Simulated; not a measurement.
**Geometry relaxation of CH$_{10}$AlNSi (part 1 of 2)**

- system: CH$_{10}$AlNSi
- method: RKS CAM-B3LYP/def2-SVP

The input holds or restrains some coordinates. It belongs to a series of runs on one base structure; here: pulled along the bonds that form and break, towards end A. Figures and captions count atoms from 1; the log counts them from 0 in places.

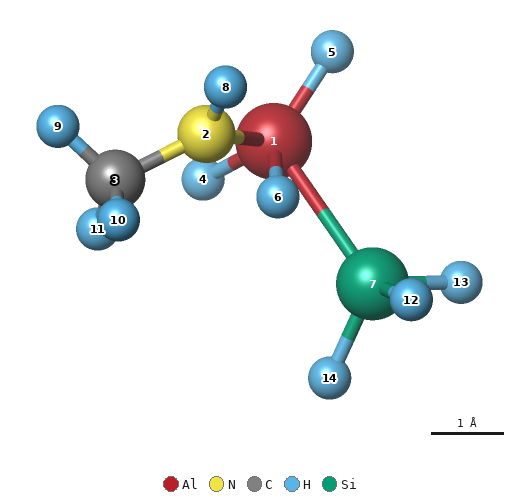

*The starting structure (ball-and-stick view, seen at a tilt; atoms are numbered from 1 in the order of the input). Sticks mark near contacts.*

Bond lengths as drawn: Al–H 1.56 to 1.96 Å, Al–N 2.24 Å, Al–Si 2.71 Å, C–H 1.09 to 1.10 Å, C–N 1.45 Å, H–N 1.01 Å and H–Si 1.48 Å.

**Input file**
```yaml
crystal:
  periodic: [false, false, false]
  atoms:
    - { symbol: Al, position_ang: [-1.1358, 1.1135, -0.4864] }
    - { symbol: "N", position_ang: [-0.2573, -0.0388, 1.2193] }
    - { symbol: C, position_ang: [-0.5061, -1.4547, 1.4176] }
    - { symbol: H, position_ang: [-2.2693, 0.332, -1.2158] }
    - { symbol: H, position_ang: [-1.4843, 2.6021, -0.2009] }
    - { symbol: H, position_ang: [0.4961, 0.2247, 0.1353] }
    - { symbol: Si, position_ang: [1.3256, 0.6082, -1.5038] }
    - { symbol: H, position_ang: [0.1593, 0.3762, 2.0465] }
    - { symbol: H, position_ang: [-1.2024, -1.6154, 2.244] }
    - { symbol: H, position_ang: [0.4158, -2.0061, 1.6301] }
    - { symbol: H, position_ang: [-0.9548, -1.8551, 0.5082] }
    - { symbol: H, position_ang: [2.6967, 0.5305, -0.9575] }
    - { symbol: H, position_ang: [1.4376, 1.7465, -2.437] }
    - { symbol: H, position_ang: [1.279, -0.5636, -2.3995] }
basis:
  gaussian: { orbitals: def2-SVP }
hamiltonian:
  xc: cam_b3lyp
relax:
  f_tol: 0.15
  max_steps: 25
  restrain:
    - { distance: [0, 6], at: 3.62, k: 30.0 }
    - { distance: [5, 1], at: 2.32, k: 30.0 }
    - { distance: [0, 1], at: 1.92, k: 30.0 }
    - { distance: [5, 6], at: 1.42, k: 30.0 }
output:
  orbitals: {}
```

Run on 4 threads of Arm Neoverse N1, 16 GiB of memory available, shared host.

Launch command:
```bash
dft run input.yaml --threads 4 --pin off --max-ram 5120MiB --backend cpu --events-out ev --progress --plain --runs-dir out
```

**The program's output**
```
The last accepted step is kept in [file] (removed where the run ends without a failure and the disk answers)
Engine: dft, aarch64-unknown-linux-gnu
Functional definition: CAM-B3LYP
  parameter alpha = 0.19
  parameter beta = 0.46
  parameter omega = 0.33/bohr
  parameter ac = 0.81
  exchange = (1 - alpha - beta)*b88_x + beta*b88_x_sr(omega) + alpha*exact_x + beta*exact_x_lr(omega)
  correlation = (1 - ac)*vwn5_c + ac*lyp_c
1223 factors; integrals over basis functions are off by at most 4.1e-4 eV
463 factors; integrals over basis functions are off by at most 7.5e-7 eV
mean field evaluation 1: about -17150.5575 eV, gradient 4.3e1 eV
mean field evaluation 2: about -17147.3216 eV, gradient 5.7e1 eV
mean field evaluation 4: about -17154.8098 eV, gradient 2.2e0 eV
mean field evaluation 8: about -17154.8344 eV, gradient 6.0e-2 eV
mean field evaluation 16: about -17154.8344 eV, gradient 5.8e-5 eV
mean field -17154.83439603 eV, -630.4285360899 hartree, gradient 5.8e-5 eV, S^2 0.000000; 0 other end points of the search recorded, 0 dependent functions left out
the calculation of the forces begins
reference -17154.83454673 eV, -630.4285416279 hartree; 25, 25 occupied and 89, 89 virtual orbitals, 1223 factors
relax step   1: F+E_penalty+E_count = -17154.83439603 eV  Δ(F+E_penalty+E_count) = +0.000e0 eV  max|allowed force component| = 2.977e0 eV/Å  E_restraint = 31.26861443 eV  max|allowed force component, restraints' pulls added| = 3.295e1 eV/Å  Δτ_max = 0.0000 Å  (25 SCF iters, accepted)
  distance Al 0 - Si 6 = 2.7109 Å
  distance H 5 - N 1 = 1.3461 Å
  distance Al 0 - N 1 = 2.2381 Å
  distance H 5 - Si 6 = 1.8766 Å
these checks for a lower state are left out or cut short: starts, cluster_reference, orbital_swaps, neighbouring_geometries, increment
1223 factors; integrals over basis functions are off by at most 4.4e-4 eV
463 factors; integrals over basis functions are off by at most 7.7e-7 eV
mean field -17154.42099762 eV, -630.4133439782 hartree, gradient 8.8e-6 eV, S^2 0.000000; 0 other end points of the search recorded, 0 dependent functions left out
[... from here on the field's lines of each further geometry are left out, up to the last ...]
relax step   2: F+E_penalty+E_count = -17154.42099762 eV  Δ(F+E_penalty+E_count) = +4.134e-1 eV  max|allowed force component| = 2.271e0 eV/Å  E_restraint = 16.16864567 eV  max|allowed force component, restraints' pulls added| = 2.459e1 eV/Å  Δτ_max = 0.1949 Å  (34 SCF iters, accepted)
relax step   3: F+E_penalty+E_count = -17154.70668346 eV  Δ(F+E_penalty+E_count) = -2.857e-1 eV  max|allowed force component| = 2.959e0 eV/Å  E_restraint = 6.31464983 eV  max|allowed force component, restraints' pulls added| = 1.484e1 eV/Å  Δτ_max = 0.1950 Å  (35 SCF iters, accepted)
relax step   4: F+E_penalty+E_count = -17155.36830260 eV  Δ(F+E_penalty+E_count) = -6.616e-1 eV  max|allowed force component| = 2.769e0 eV/Å  E_restraint = 0.92582674 eV  max|allowed force component, restraints' pulls added| = 5.206e0 eV/Å  Δτ_max = 0.1942 Å  (30 SCF iters, accepted)
relax step   5: F+E_penalty+E_count = -17156.14516086 eV  Δ(F+E_penalty+E_count) = -7.769e-1 eV  max|allowed force component| = 1.298e0 eV/Å  E_restraint = 0.06832745 eV  max|allowed force component, restraints' pulls added| = 1.140e0 eV/Å  Δτ_max = 0.1946 Å  (27 SCF iters, accepted)
relax step   6: F+E_penalty+E_count = -17156.31528258 eV  Δ(F+E_penalty+E_count) = -1.701e-1 eV  max|allowed force component| = 1.444e0 eV/Å  E_restraint = 0.08156709 eV  max|allowed force component, restraints' pulls added| = 5.832e-1 eV/Å  Δτ_max = 0.2000 Å  (28 SCF iters, accepted)
relax step   7: F+E_penalty+E_count = -17156.33284423 eV  Δ(F+E_penalty+E_count) = -1.756e-2 eV  max|allowed force component| = 1.186e0 eV/Å  E_restraint = 0.07295176 eV  max|allowed force component, restraints' pulls added| = 3.014e-1 eV/Å  Δτ_max = 0.1459 Å  (27 SCF iters, accepted)
relax step   8: F+E_penalty+E_count = -17156.35353747 eV  Δ(F+E_penalty+E_count) = -2.069e-2 eV  max|allowed force component| = 1.395e0 eV/Å  E_restraint = 0.07402916 eV  max|allowed force component, restraints' pulls added| = 1.531e-1 eV/Å  Δτ_max = 0.1206 Å  (24 SCF iters, accepted)
the calculation of the forces begins
reference -17156.35945012 eV, -630.4845807937 hartree; 25, 25 occupied and 89, 89 virtual orbitals, 1223 factors
relax step   9: F+E_penalty+E_count = -17156.35929905 eV  Δ(F+E_penalty+E_count) = -5.762e-3 eV  max|allowed force component| = 1.316e0 eV/Å  E_restraint = 0.07446145 eV  max|allowed force component, restraints' pulls added| = 3.415e-2 eV/Å  Δτ_max = 0.0589 Å  (25 SCF iters, accepted)
```

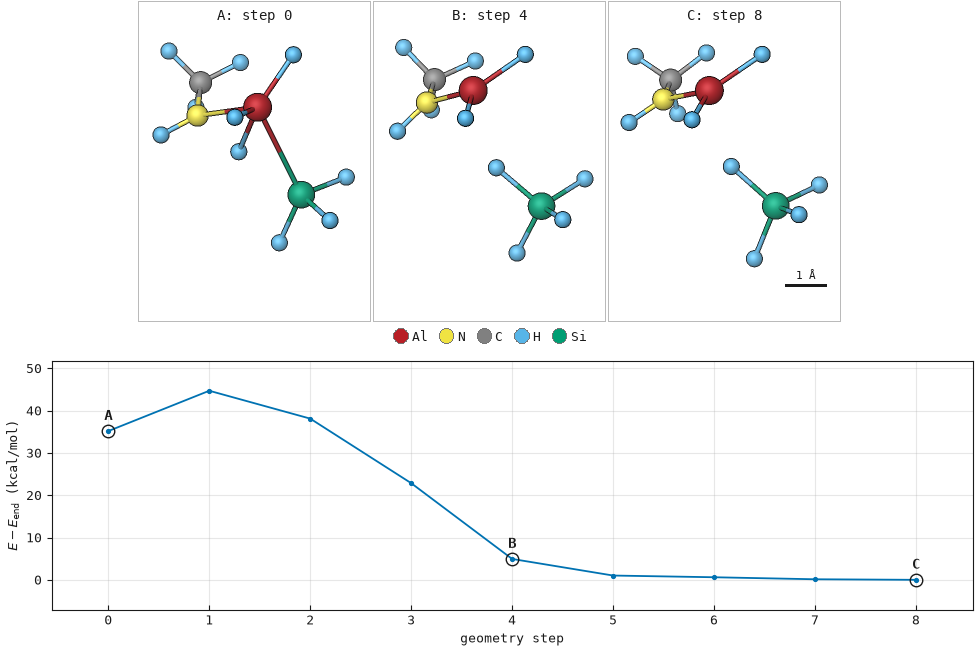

*Frames of the restrained relaxation (ball-and-stick view, seen at a tilt) above the curves, on which the letters mark them (the first geometry is step 0 here and step 1 in the log).*

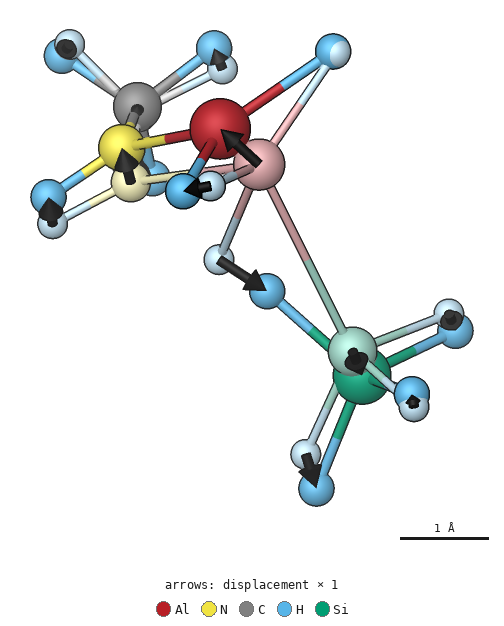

*Start (faint) and end (solid) with the displacements as black arrows, at true length (ball-and-stick view, seen at a tilt). The two geometries are laid on each other by the best rigid fit.*

The atom that moves furthest after the best rigid fit is H6 (0.66 Å). Largest moves by element: H 0.66 Å, Al 0.61 Å, N 0.48 Å, Si 0.41 Å, C 0.12 Å. Among the contacts that change: Al1–Si7 2.711 → 3.622 Å, Al1–H6 1.959 → 2.457 Å, H6–Si7 1.877 → 1.453 Å, Al1–N2 2.238 → 1.860 Å. New bonds form: H6–Si7 (1.88 → 1.45 Å). Among the angles that change: H4–Al1–H5 113.8° → 125.4°, H12–Si7–H14 102.2° → 109.8°, H12–Si7–H13 101.8° → 109.1°. The energy falls by 35.2 kcal/mol in 8 geometry steps. The largest force component goes from 3 to 1.3 eV/Å. (Atoms are counted from 1 in the order of the input.)

```
  distance Al 0 - Si 6 = 3.6220 Å
  distance H 5 - N 1 = 2.3360 Å
  distance Al 0 - N 1 = 1.8597 Å
  distance H 5 - Si 6 = 1.4527 Å
1223 factors; integrals over basis functions are off by at most 5.9e-4 eV
463 factors; integrals over basis functions are off by at most 8.8e-7 eV
mean field -17156.35929905 eV, -630.4845752423 hartree, gradient 3.1e-5 eV, S^2 0.000000; 1 other end points of the search recorded, 0 dependent functions left out
the calculation of the forces begins
reference -17156.35945012 eV, -630.4845807937 hartree; 25, 25 occupied and 89, 89 virtual orbitals, 1223 factors
Total energy: -17156.35945012 eV, -630.4845807937 hartree
Atom 0 at    -1.516439     1.067341    -0.017960 Å, force     0.712082    -0.970298     1.315925 eV/Å
Atom 1 at    -0.716512     0.043687     1.312764 Å, force    -1.078734     0.943168    -0.896985 eV/Å
Atom 2 at    -0.605645    -1.392897     1.402163 Å, force    -0.008039     0.012234    -0.022757 eV/Å
Atom 3 at    -2.260536     0.302664    -1.180316 Å, force     0.010339    -0.001329    -0.007150 eV/Å
Atom 4 at    -1.399224     2.634344     0.114837 Å, force    -0.006379     0.001077     0.006694 eV/Å
Atom 5 at     0.788838     0.335329    -0.449589 Å, force    -0.289797    -0.023782     0.391286 eV/Å
Atom 6 at     1.689605     0.444934    -1.584044 Å, force     0.653715     0.053662    -0.761094 eV/Å
Atom 7 at    -0.234552     0.519117     2.071116 Å, force    -0.004141    -0.005585    -0.017551 eV/Å
Atom 8 at    -0.978738    -1.793986     2.361675 Å, force     0.002222    -0.006350     0.009417 eV/Å
Atom 9 at     0.436056    -1.752678     1.284466 Å, force     0.009607     0.002029    -0.007536 eV/Å
Atom 10 at    -1.198123    -1.872620     0.607336 Å, force     0.002715     0.001069    -0.000968 eV/Å
Atom 11 at     3.087667     0.584408    -1.093647 Å, force     0.001726    -0.003054    -0.004369 eV/Å
Atom 12 at     1.333188     1.646561    -2.388611 Å, force    -0.010729    -0.001748    -0.003450 eV/Å
Atom 13 at     1.574515    -0.766204    -2.440090 Å, force     0.005411    -0.001095    -0.001461 eV/Å
Dipole moment:     0.098343    -0.074549     0.162021 e Å
```

**Trajectory as extended XYZ (Å, eV, eV/Å), 9 frames, from step=1 to step=9**
```
14
Properties=species:S:1:pos:R:3:forces:R:3 step=1 energy=-17154.83440
Al   -1.1358    1.1135   -0.4864    0.8253  -0.7422   1.1260
N    -0.2573   -0.0388    1.2193    0.5002   1.1457  -2.9770
C    -0.5061   -1.4547    1.4176    0.0751   0.3165  -0.1785
H    -2.2693    0.3320   -1.2158   -0.0126  -0.4959  -0.1584
H    -1.4843    2.6021   -0.2009    0.2826   0.3975   0.2332
H     0.4961    0.2247    0.1353   -1.1679  -0.7019   2.5398
Si    1.3256    0.6082   -1.5038   -0.2175   0.2967  -0.8404
H     0.1593    0.3762    2.0465    0.0582   0.3971   0.0092
H    -1.2024   -1.6154    2.2440   -0.2499  -0.1079   0.1908
H     0.4158   -2.0061    1.6301    0.1752  -0.2259   0.0541
H    -0.9548   -1.8551    0.5082   -0.1440  -0.3160  -0.1911
H     2.6967    0.5305   -0.9575    0.1513   0.0186   0.5721
H     1.4376    1.7465   -2.4370   -0.0844   0.4193  -0.2372
H     1.2790   -0.5636   -2.3995   -0.1916  -0.4012  -0.1423
```

Run time: the CAM-B3LYP/def2-SVP relaxation behind this (14 atoms in its input) needed 33 s of wall time on 4 threads of Arm Neoverse N1. The machine was shared with other jobs. The program was a development build.
